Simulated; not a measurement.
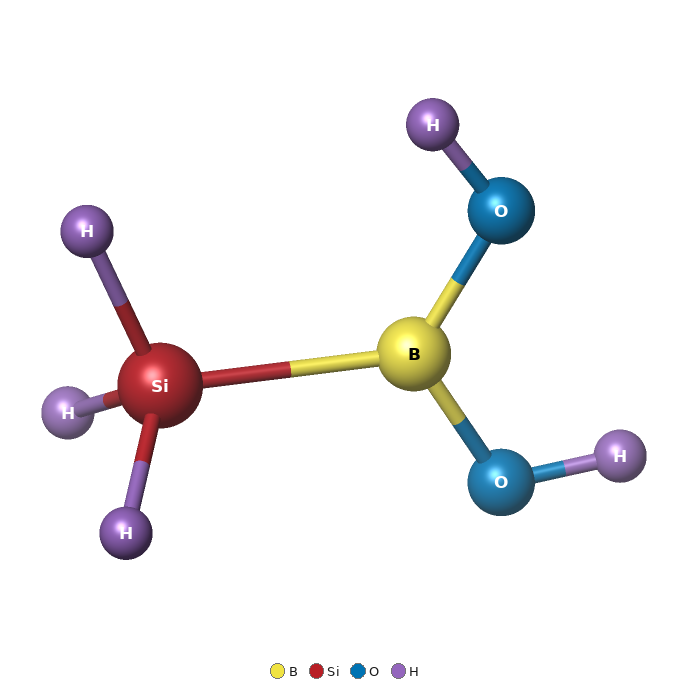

Description:

The molecule is BH5O2Si. This geometry has Cs symmetry. Coordination: 1 B trigonal planar; 1 Si tetrahedral; 2 O bent.

The parts below concern this one geometry. Atoms keep their numbers from picture to picture. The geometry was computed by an optimisation with PBE0-D4/def2-TZVP.

Electronic properties

Level of theory: RKS PBE0-D4/def2-TZVP.

**What is the dipole moment?**

1.59 D.

**Give the dispersion correction at this level.**

−11.8 kJ/mol.

Vibrations

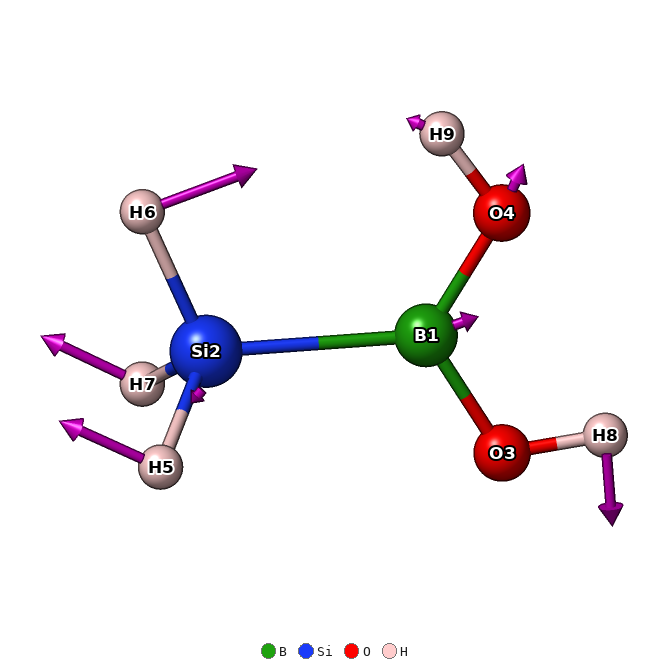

The arrows show one normal mode. Harmonic vibrations computed with RKS PBE0-D4/def2-TZVP at a stationary point of the same level.

**Estimate its harmonic wavenumber.**

568 cm⁻¹; it is mode 6 of 21 counted from the lowest.

Charges

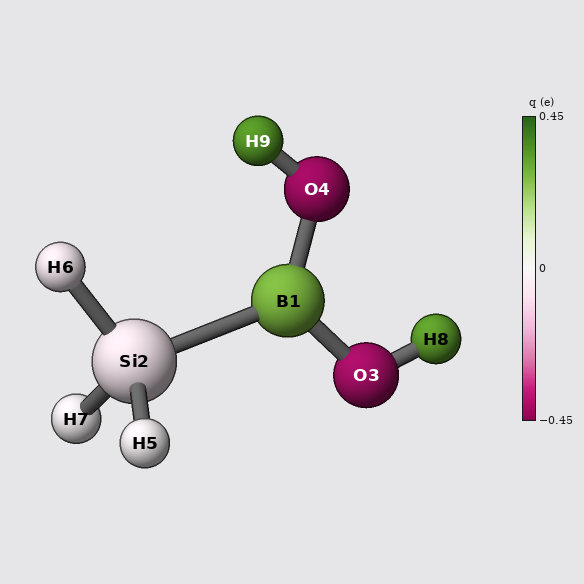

Atoms are coloured by their Mulliken charges. Properties computed with RKS PBE0-D4/def2-TZVP.

**Which atom carries the highest charge (most positive or least negative)?**

H9 (0.34 e).

**And the lowest?**

O4 (−0.41 e).

List the Mulliken charges.

| atom | value (e) |
| --- | --- |
| B1 | 0.27 |
| Si2 | −0.05 |
| O3 | −0.40 |
| O4 | −0.41 |
| H5 | −0.02 |
| H6 | −0.04 |
| H7 | −0.02 |
| H8 | 0.32 |
| H9 | 0.34 |

Mulliken values depend strongly on the basis set and can even reverse the polarity of a bond.

Wall-clock times with 9 atoms in the input: PBE0-D4/def2-TZVP relaxation, 8.5 s; PBE0-D4/def2-TZVP vibrational analysis, 53 s. They ran on 4 threads of Arm Neoverse V2. Launch command: `dft run in.yaml --threads 4 --pin off --events-out ev --progress --plain --max-ram 9574MiB`. Each time covers all that its run computed. The hosts were shared, so the times are rough. The program was a development build.
